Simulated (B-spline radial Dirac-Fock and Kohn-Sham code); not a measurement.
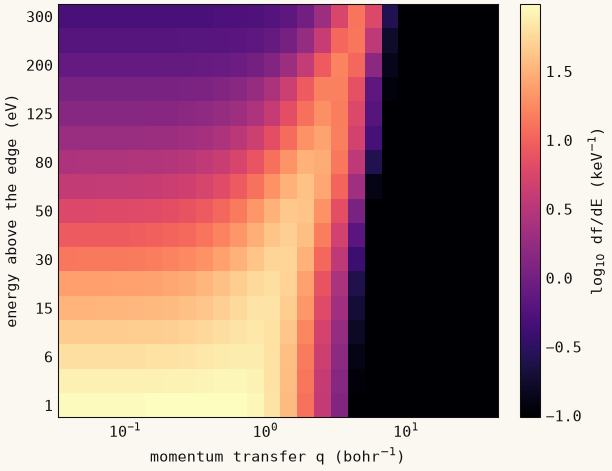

The generalised oscillator strength of one subshell against momentum transfer and energy above the edge (a Bethe surface; one row an energy, not to scale). Species: neutral dubnium, P3 (6p3/2) edge at 36.0 eV (a computed orbital energy). Level of theory: first Born approximation, a Dirac–Hartree–Slater potential with a Latter tail, continuum alone (no white lines); calculated with a B-spline radial code.

**Is there a maximum at finite q at 250 eV above the edge?**

Yes, 13.2 keV⁻¹ near q = 4.4 bohr⁻¹.

**What is the optical limit 250 eV above the edge?**

0.600 keV⁻¹.
